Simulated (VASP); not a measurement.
# GaN: excitons from the Bethe-Salpeter equation, part 2 of 4

Wanted: the lowest vertical excitons of GaN and its absorption. The cell is of the wurtzite type, one of the forms listed for this formula. The start is a cell from a database of measured crystal structures.

VASP 6.6.1, plane waves and PAW; the level of theory is named at each step.

So far. Step 2 (Relaxation): At LDA, with these data sets, the largest force is down to 5.7e-4 eV/Å.

The database entry behind the starting cell differs from later determinations by our own check (about 0.3 % short, ideal inner coordinate), so it need not match the best structure at ambient conditions.

**3. Ground state**

This step: LDA; plane waves and PAW (Ga_d_GW, N_GW) (VASP 6.6.1).

The orbitals come from a self-consistent LDA run with a tight EDIFF and a narrow smearing. KPOINTS_OPT adds the bands along a path, which shows whether the mesh holds the band edges.

The input, INCAR:

```
SYSTEM = GaN
PREC = Accurate
ENCUT = 450
EDIFF = 1E-08
NELM = 100
ISMEAR = 0
SIGMA = 0.01
LREAL = .FALSE.
ALGO = Normal
GGA = CA
NBANDS = 24
LORBIT = 11
LWAVE = .TRUE.
LCHARG = .FALSE.
KPAR = 8
```

The input, POSCAR:

```
GaN
1.0
    3.1800000000      0.0000000000      0.0000000000
   -1.5900000000      2.7539607840      0.0000000000
    0.0000000000      0.0000000000      5.1660000000
Ga N
2 2
Direct
    0.6666666667      0.3333333333      0.4989852932
    0.3333333333      0.6666666667      0.9989852932
    0.6666666667      0.3333333333      0.8760147068
    0.3333333333      0.6666666667      0.3760147068
```

The input, KPOINTS:

```
Automatic mesh
0
Gamma
6 6 6
0 0 0
```

The input, KPOINTS_OPT:

```
Line mode
12
Line-mode
Reciprocal
  0.00000000   0.00000000   0.00000000 GAMMA
  0.50000000   0.00000000   0.00000000 M

  0.50000000   0.00000000   0.00000000 M
  0.33333333   0.33333333   0.00000000 K

  0.33333333   0.33333333   0.00000000 K
  0.00000000   0.00000000   0.00000000 GAMMA

  0.00000000   0.00000000   0.00000000 GAMMA
  0.00000000   0.00000000   0.50000000 A

  0.00000000   0.00000000   0.50000000 A
  0.50000000   0.00000000   0.50000000 L

  0.50000000   0.00000000   0.50000000 L
  0.33333333   0.33333333   0.50000000 H

  0.33333333   0.33333333   0.50000000 H
  0.00000000   0.00000000   0.50000000 A

  0.50000000   0.00000000   0.50000000 L
  0.50000000   0.00000000   0.00000000 M

  0.33333333   0.33333333   0.00000000 K
  0.33333333   0.33333333   0.50000000 H
```

PAW data sets: Ga_d_GW and N_GW (LDA family, release 64).

Run with:

```console
$ mpirun -np 8 vasp_std
```

What it wrote:

```text
[banner, memory and clock lines left out]
running    8 mpi-ranks, on    1 nodes
 distrk:  each k-point on    1 cores,    8 groups
 distr:  one band on    1 cores,    1 groups

 POSCAR found type information on POSCAR GaN
 POSCAR found :  2 types and       4 ions
 [... a notice as in an earlier step ...]

 LDA part: xc-table for (Slater(with rela. corr.)+CA(PZ))
 , standard interpolation
 POSCAR, INCAR and KPOINTS ok, starting setup
 FFT: planning ... GRIDC
 FFT: planning ... GRID_SOFT
 FFT: planning ... GRID
 WAVECAR not read
 entering main loop
       N       E                     dE             d eps       ncg     rms          rms(c)
DAV:   1     0.385192535446E+03    0.38519E+03   -0.18620E+04  1344   0.233E+03
DAV:   2     0.179150096345E+02   -0.36728E+03   -0.35487E+03  1536   0.534E+02
DAV:   3    -0.299335306801E+02   -0.47849E+02   -0.47335E+02  1632   0.234E+02
DAV:   4    -0.318928919728E+02   -0.19594E+01   -0.19556E+01  1840   0.560E+01
DAV:   5    -0.319296483425E+02   -0.36756E-01   -0.36752E-01  1712   0.687E+00    0.158E+01
DAV:   6    -0.279419438791E+02    0.39877E+01   -0.13011E+01  2592   0.628E+01    0.736E+00
DAV:   7    -0.279438935556E+02   -0.19497E-02   -0.11701E+00  1760   0.120E+01    0.459E+00
DAV:   8    -0.279058239545E+02    0.38070E-01   -0.22906E-01  2280   0.699E+00    0.909E-01
DAV:   9    -0.278915585460E+02    0.14265E-01   -0.66021E-02  2200   0.540E+00    0.104E-01
DAV:  10    -0.278918885046E+02   -0.32996E-03   -0.54519E-03  2120   0.922E-01    0.345E-02
DAV:  11    -0.278919092468E+02   -0.20742E-04   -0.15606E-04  2040   0.215E-01    0.106E-02
DAV:  12    -0.278919092754E+02   -0.28593E-07   -0.14982E-05  1928   0.112E-01    0.442E-03
DAV:  13    -0.278919089899E+02    0.28548E-06   -0.33713E-06  1944   0.236E-02    0.593E-04
DAV:  14    -0.278919089650E+02    0.24879E-07   -0.13119E-07  2008   0.442E-03    0.383E-04
DAV:  15    -0.278919089498E+02    0.15197E-07   -0.77500E-09  1192   0.969E-04    0.198E-04
DAV:  16    -0.278919089433E+02    0.65147E-08   -0.62330E-09  1024   0.118E-03
   1 F= -.27891909E+02 E0= -.27891909E+02  d E =-.411142E-16
 Start KPOINTS_OPT (optional k-point list driver)
k-point batch [1-28\108]
       N       E                     dE             ncg
DAV:   1     0.607589780932E+04   -0.23899E+05     1352
DAV:   2    -0.378196778529E+04   -0.98579E+04     1488
DAV:   3    -0.510019950536E+04   -0.13182E+04     1720
DAV:   4    -0.515128209893E+04   -0.51083E+02     1728
DAV:   5    -0.515285983842E+04   -0.15777E+01     1808
DAV:   6    -0.515292143722E+04   -0.61599E-01     1936
DAV:   7    -0.515292252898E+04   -0.10918E-02     1832
DAV:   8    -0.515292257527E+04   -0.46289E-04     1992
DAV:   9    -0.515292257601E+04   -0.73790E-06     1848
DAV:  10    -0.515292257603E+04   -0.19128E-07     1232
DAV:  11    -0.515292257603E+04   -0.39490E-08     1224
[...]
k-point batch [85-108\108]
       N       E                     dE             ncg
DAV:   1     0.681504944244E+04   -0.28600E+05     1152
DAV:   2    -0.161418470220E+04   -0.84292E+04     1304
DAV:   3    -0.269775675289E+04   -0.10836E+04     1488
DAV:   4    -0.273954168382E+04   -0.41785E+02     1400
DAV:   5    -0.274091692374E+04   -0.13752E+01     1584
DAV:   6    -0.274097749475E+04   -0.60571E-01     1560
DAV:   7    -0.274097858711E+04   -0.10924E-02     1576
DAV:   8    -0.274097862782E+04   -0.40711E-04     1624
DAV:   9    -0.274097862855E+04   -0.72069E-06     1608
DAV:  10    -0.274097862856E+04   -0.13289E-07      968
DAV:  11    -0.274097862856E+04   -0.21337E-08     1080
 writing wavefunctions
```

It took 12 s on 8 MPI ranks of AMD EPYC 7R43, shared host; peak memory 1.1 GiB; 90 s of CPU time.

OUTCAR, selected parts (step 3):

```text
 Found     28 irreducible k-points:

   k-points           NKPTS =     28   k-points in BZ     NKDIM =     28   number of bands    NBANDS=     24

   dimension x,y,z NGX =    24 NGY =   24 NGZ =   36
   dimension x,y,z NGXF=    48 NGYF=   48 NGZF=   72

   ENCUT  =  450.0 eV  33.07 Ry    5.75 a.u.   5.50  5.50  8.94*2*pi/ulx,y,z

   NELECT =      36.0000    total number of electrons

 E-fermi :   5.0235

 k-point     1 :       0.0000    0.0000    0.0000
  band No.  band energies     occupation
    ...
     14       3.9093      2.00000
     15       3.9093      2.00000
     16       4.9424      2.00000
     17       4.9707      2.00000
     18       4.9707      2.00000
     19       6.9720      0.00000
     20       9.1694      0.00000
     21      14.0918      0.00000
     22      14.7104      0.00000
     23      14.7104      0.00000
    ...

 k-point     2 :       0.1667    0.0000    0.0000
  band No.  band energies     occupation
    ...
     14       2.1953      2.00000
     15       3.2576      2.00000
     16       3.3859      2.00000
     17       4.6483      2.00000
     18       4.7234      2.00000
     19       8.4533      0.00000
     20      10.4414      0.00000
     21      13.0080      0.00000
     22      13.7826      0.00000
     23      15.2946      0.00000
    ...

  Total       -1.5221956     -1.5221956     -1.2421546      0.0000000      0.0000000      0.0000000
  in kB      -53.9065802    -53.9065802    -43.9892896      0.0000000      0.0000000      0.0000000
  external PRESSURE =     -50.6008166 kB  Pullay stress =       0.0000000 kB

  energy-cutoff  :      450.00
  volume of cell :       45.24
      direct lattice vectors                 reciprocal lattice vectors
     3.180000000  0.000000000  0.000000000     0.314465409  0.181556688  0.000000000
    -1.590000000  2.753960784  0.000000000     0.000000000  0.363113377  0.000000000
     0.000000000  0.000000000  5.166000000     0.000000000  0.000000000  0.193573364

 POSITION                                       TOTAL-FORCE (eV/Angst)
 -----------------------------------------------------------------------------------
      1.59000      0.91799      2.57776         0.000000      0.000000      0.000022
     -0.00000      1.83597      5.16076         0.000000     -0.000000      0.000022
      1.59000      0.91799      4.52549        -0.000000      0.000000     -0.000022
     -0.00000      1.83597      1.94249         0.000000      0.000000     -0.000022
 -----------------------------------------------------------------------------------
    total drift:                               -0.000000     -0.000000     -0.001127

  FREE ENERGIE OF THE ION-ELECTRON SYSTEM (eV)
  ---------------------------------------------------
  free  energy   TOTEN  =       -27.8919089433 eV

  energy  without entropy=      -27.8919089433  energy(sigma->0) =      -27.89190894

 total charge
# of ion       s       p       d       tot
------------------------------------------
    1        0.790   0.921  10.132  11.843
    2        0.790   0.921  10.132  11.843
    3        1.186   2.452   0.000   3.638
    4        1.186   2.452   0.000   3.638
--------------------------------------------------
tot          3.952   6.744  20.264  30.960

[... 3 parts as in an earlier step ...]

[... 7 further parts left out ...]
```

This step gave:

```
free energy (TOTEN)               : -27.89 eV
Fermi energy                      : 5.024 eV
pressure                          : -5.060 GPa
least gap on mesh and path        : 2.001 eV
least direct gap on mesh and path : 2.001 eV
```

The highest empty bands on the path are converged less tightly, to about 0.1 eV. Electronic bands along the path, in eV, zero at the valence-band top; v1 is the highest filled band, c1 the lowest empty one:

```
    point     v4     v3     v2     v1    c1    c2    c3    c4
        Γ  -1.06  -0.03   0.00   0.00  2.00  4.20  9.12  9.74
        M  -4.29  -2.81  -2.26  -1.01  4.92  5.54  5.96  8.55
        K  -5.41  -3.04  -3.04  -2.78  5.02  7.77  7.77  8.31
        Γ  -1.06  -0.03   0.00   0.00  2.00  4.20  9.12  9.74
        A  -0.54  -0.54  -0.54  -0.54  4.25  4.25  8.37  8.37
        L  -1.99  -1.99  -1.91  -1.91  4.33  4.33  7.67  7.67
        H  -4.29  -4.29  -1.49  -1.49  6.38  6.38  7.22  7.22
        A  -0.54  -0.54  -0.54  -0.54  4.25  4.25  8.37  8.37
jump to L  -1.99  -1.99  -1.91  -1.91  4.33  4.33  7.67  7.67
        M  -4.29  -2.81  -2.26  -1.01  4.92  5.54  5.96  8.55
jump to K  -5.41  -3.04  -3.04  -2.78  5.02  7.77  7.77  8.31
        H  -4.29  -4.29  -1.49  -1.49  6.38  6.38  7.22  7.22
```

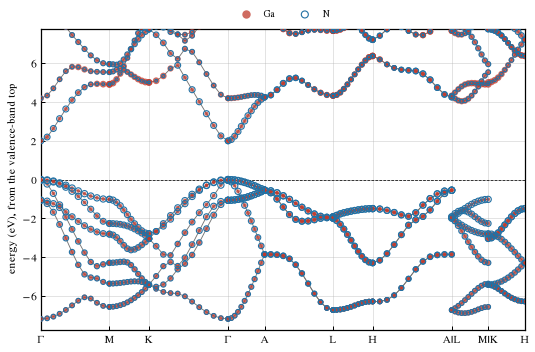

Electronic bands along the path; dots are coloured as in the legend, and their area grows with the weight.

The cell has a gap of 2.00 eV on mesh and path and a pressure of -5.1 GPa, which holds the misfit of the given cell and coordinates with this functional, and any error of cutoff, mesh and data sets. Spin-orbit coupling is left out, which can shift or reorder these edges.

**4. Empty bands**

ALGO = Exact makes the empty bands from the converged ground state in one step. LOPTICS writes the k-derivatives of the orbitals (WAVEDER), which give the long-wavelength limit of the screening.

The input, INCAR:

```
SYSTEM = GaN
PREC = Accurate
ENCUT = 450
ISMEAR = 0
SIGMA = 0.01
LREAL = .FALSE.
GGA = CA
NBANDS = 104
ALGO = Exact
NELM = 1
LWAVE = .TRUE.
LCHARG = .FALSE.
LOPTICS = .TRUE.
NEDOS = 1000
CSHIFT = 0.1
```

POSCAR is that of step 3.

KPOINTS is that of step 3.

Run with:

```console
$ mpirun -np 8 vasp_std
```

What it wrote:

```text
[banner, memory and clock lines left out]
running    8 mpi-ranks, on    1 nodes
 distrk:  each k-point on    8 cores,    1 groups
 distr:  one band on    1 cores,    8 groups

 POSCAR found type information on POSCAR GaN
 POSCAR found :  2 types and       4 ions
 [... a notice as in an earlier step ...]

 LDA part: xc-table for (Slater(with rela. corr.)+CA(PZ))
 , standard interpolation
 found WAVECAR, reading the header
  number of bands has changed, file:    24 present:   104
  trying to continue reading WAVECAR, but it might fail
 POSCAR, INCAR and KPOINTS ok, starting setup
 FFT: planning ... GRIDC
 FFT: planning ... GRID_SOFT
 FFT: planning ... GRID
 reading WAVECAR
 random initialization beyond band           24
 the WAVECAR file was read successfully
 initial charge from wavefunction
 entering main loop
       N       E                     dE             d eps       ncg     rms          rms(c)
DIA:   1    -0.278919089476E+02   -0.27892E+02    0.00000E+00     0   0.000E+00
   1 F= -.27891909E+02 E0= -.27891909E+02  d E =-.526656E-46
 writing wavefunctions
 optical routines
 imaginary and real dielectric function
 recalculating local potential from charge density
 direction            1
 direction            2
 direction            3
```

Run time: 14 s. Hardware: 8 MPI ranks; peak memory 1.4 GiB.

From OUTCAR (step 4):

```text
 Found     28 irreducible k-points:

   k-points           NKPTS =     28   k-points in BZ     NKDIM =     28   number of bands    NBANDS=    104

   NELECT =      36.0000    total number of electrons

 E-fermi :   5.0690

 k-point     1 :       0.0000    0.0000    0.0000
  band No.  band energies     occupation
    ...
     14       3.9093      2.00000
     15       3.9093      2.00000
     16       4.9424      2.00000
     17       4.9707      2.00000
     18       4.9707      2.00000
     19       6.9719      0.00000
     20       9.1694      0.00000
     21      14.0918      0.00000
     22      14.7105      0.00000
     23      14.7105      0.00000
    ...

 k-point     3 :       0.3333    0.0000    0.0000
  band No.  band energies     occupation
    ...
     14      -0.0056      2.00000
     15       1.0335      2.00000
     16       2.5330      2.00000
     17       3.6817      2.00000
     18       4.2063      2.00000
     19       9.8061      0.00000
     20      10.6198      0.00000
     21      11.5956      0.00000
     22      13.3227      0.00000
     23      15.1804      0.00000
    ...

  Total       -1.5259675     -1.5259675     -1.2459274      0.0000000      0.0000000     -0.0000000
  in kB      -54.0401566    -54.0401566    -44.1229013      0.0000000      0.0000000     -0.0000000
  external PRESSURE =     -50.7344048 kB  Pullay stress =       0.0000000 kB

 POSITION                                       TOTAL-FORCE (eV/Angst)
 -----------------------------------------------------------------------------------
      1.59000      0.91799      2.57776         0.000000     -0.000000      0.000020
     -0.00000      1.83597      5.16076        -0.000000      0.000000      0.000020
      1.59000      0.91799      4.52549        -0.000000      0.000000     -0.000020
     -0.00000      1.83597      1.94249         0.000000      0.000000     -0.000020
 -----------------------------------------------------------------------------------
    total drift:                               -0.000000     -0.000000     -0.001110

  FREE ENERGIE OF THE ION-ELECTRON SYSTEM (eV)
  ---------------------------------------------------
  free  energy   TOTEN  =       -27.8919089476 eV

  energy  without entropy=      -27.8919089476  energy(sigma->0) =      -27.89190895

 plasma frequency squared (from intraband transitions) (eV^2)
  --------------------------------------------------------------------------------------
       0.000       0.000       0.000
       0.000       0.000       0.000
       0.000       0.000       0.000

[... 10 parts as in an earlier step ...]

[... 3 further parts left out ...]
```

WAVECAR now holds 104 bands for 36 electrons. Its independent-particle dielectric tensor has xx, yy, zz = 6.3, 6.3, 6.2 on this mesh, which isn't tested for convergence in mesh or bands and lacks local fields.

(Continued in part 3 of 4.)

[Lines on the potential files, build, host, timing and source positions are cut from VASP's logs without a mark.]

[Logs are printed without paths, hosts, clocks, repeated set-up lines and the standing remarks that a program may print on its own settings, such as how far it seeks lower states.]

[Hosts, paths, dates, database ids (printed as entryN), source tags and the programs' standing remarks are cut or masked in the printed files.]

[Pressures printed for these runs are not shown converged in the cutoff: they can be off by several GPa and have the wrong sign.]

[In band tables of VASP the shares of atoms and orbitals are scaled to a sum of 1 inside the atoms' spheres.]
